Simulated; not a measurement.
**C3H6O2Si: density, localisation and related maps**

Input file:

```
crystal:
  periodic: [false, false, false]
  atoms:
    - { symbol: C, position_ang: [-1.6843, -1.2415, 0.43] }
    - { symbol: C, position_ang: [-0.6977, -0.4685, -0.0131] }
    - { symbol: C, position_ang: [0.7492, -0.5484, 0.4322] }
    - { symbol: Si, position_ang: [1.0422, 0.8153, -0.777] }
    - { symbol: O, position_ang: [1.1931, 2.3358, -0.2323] }
    - { symbol: O, position_ang: [-0.6552, 0.4912, -0.9041] }
    - { symbol: H, position_ang: [-1.5716, -1.9552, 1.1819] }
    - { symbol: H, position_ang: [-2.682, -1.0139, -0.0034] }
    - { symbol: H, position_ang: [0.9772, -0.2725, 1.5329] }
    - { symbol: H, position_ang: [1.303, -1.4824, 0.2358] }
    - { symbol: H, position_ang: [2.09968, 2.45886, -0.61055] }
    - { symbol: H, position_ang: [0.4093, 2.7673, 0.1577] }
basis:
  gaussian: { orbitals: "6-31G" }
hamiltonian:
  xc: pbe0
  dispersion: d4
relax:
  f_tol: 0.02
  max_steps: 50
output:
  orbitals: {}
```

Launched as:

```sh
dft run input.yaml --threads 1 --pin off --max-ram 2048MiB --backend cpu --events-out ev --progress --plain --runs-dir out
```

The fields are those of the relaxed geometry.

Computed with an electronic-structure code, RKS PBE0-D4/6-31G.

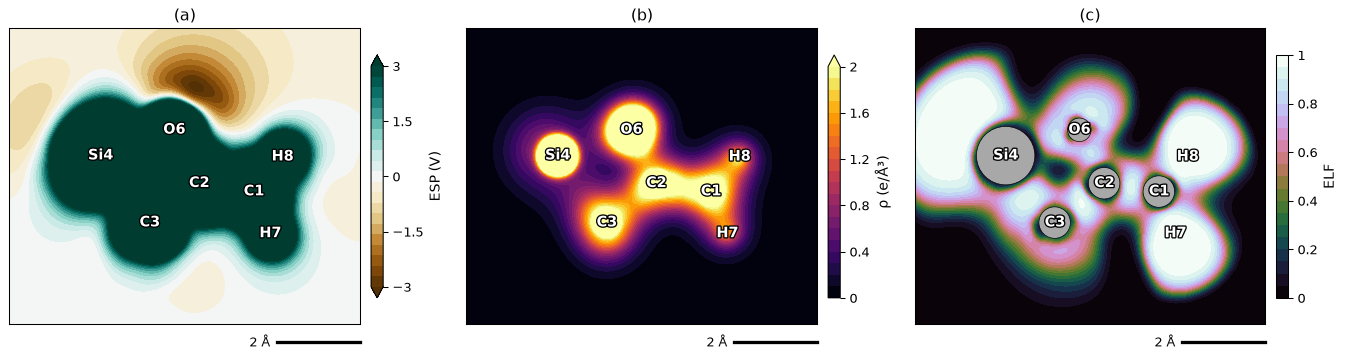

Figure 1. (a) molecular electrostatic potential; (b) total electron density; (c) electron localisation function on the plane of atoms C2, C3 and Si4. Grey discs cover the atomic cores in the ELF map.

### What does the map show?

The plane passes through C, Si, O and H nuclei.
C–C (1.33 Å): ρ at the midpoint is about 2.2 e/Å³; the ELF peaks at about 0.95 between the atoms (a short, multiple covalent bond).
C–O (1.42 Å): the density is about 1.9 e/Å³ at the midpoint, with its minimum of 1.6 e/Å³ about 0.5 Å from C; the ELF peaks at about 0.85 between the atoms: a polar covalent bond.
Si–O (1.88 Å): ρ at the midpoint is about 0.66 e/Å³; the ELF peaks at about 0.90 between the atoms: a shared but strongly polarised pair.
C–Si (1.99 Å): ρ is about 0.73 e/Å³ halfway; the ELF peaks at about 0.90 between the atoms: a shared electron pair.
C–C (1.51 Å): ρ is about 1.6 e/Å³ halfway; the ELF peaks at about 0.95 between the atoms; localised, covalent bonding.
The ELF also peaks beside Si4 and O6, away from the bonds: lone-pair regions.
In this plane, outside the dense part of the molecule, the potential is most negative (−3.1 V) near O6.

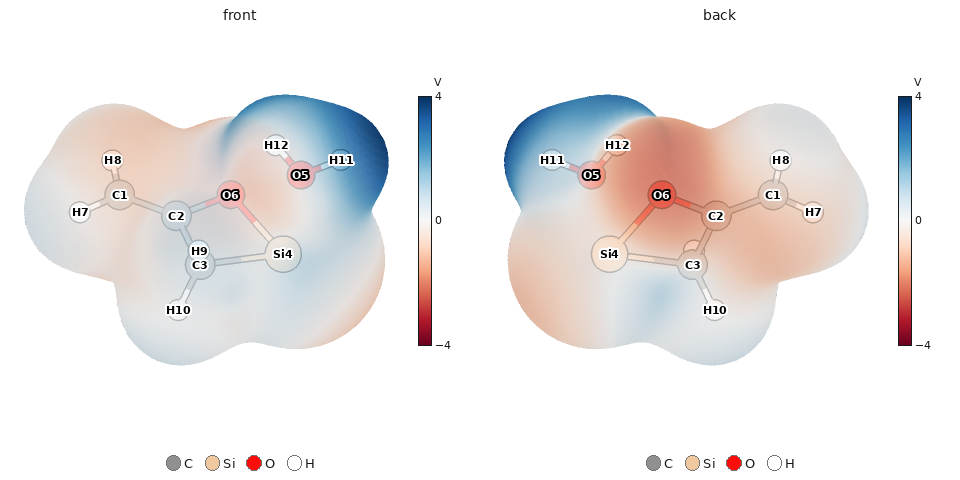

Figure 2. The molecular electrostatic potential painted on the density surface at 0.002 e/bohr³, seen from the front and from behind; the colour scale runs from red (negative) to blue (positive).

### Where is the surface potential most negative and most positive?

The most negative region (about −2.2 V) lies over O6, the most positive (about +3.7 V) over H11. O6 is a likely acceptor of a hydrogen bond.

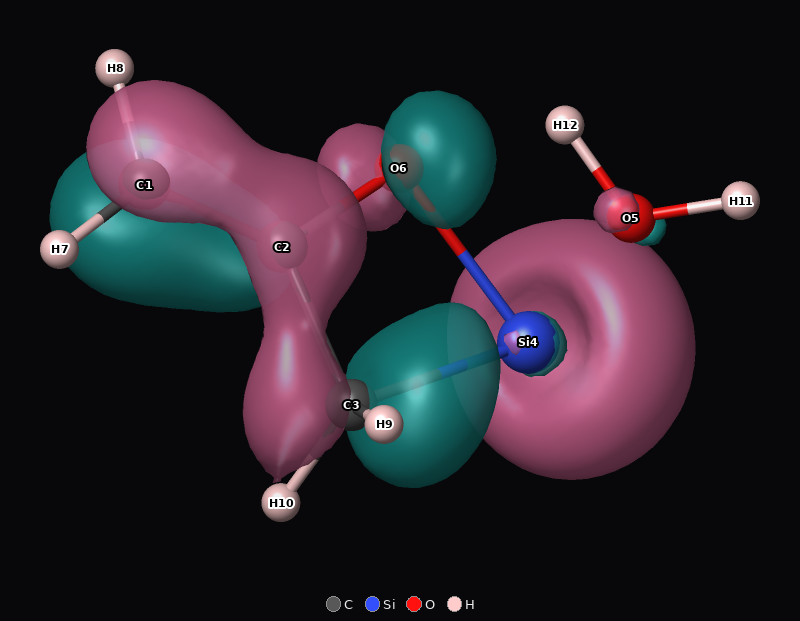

Figure 3. The HOMO−1 at ±0.15 Å⁻³ᐟ² (teal and pink are the two phases), seen across its widest extent.

### Where does this orbital lie, and at what energy?

It lies mainly on Si4 (about 40 %), C1 (about 20 %), C2 (about 15 %), C3 (about 15 %) and O6 (about 10 %). Its energy is −6.35 eV.

The PBE0-D4/6-31G relaxation behind this (12 atoms in its input) took 41 s of wall time on one thread of Intel Xeon 6975P-C (Granite Rapids), with a peak memory of 0.18 GiB. The host was shared, so the time is rough. The program was a development build.
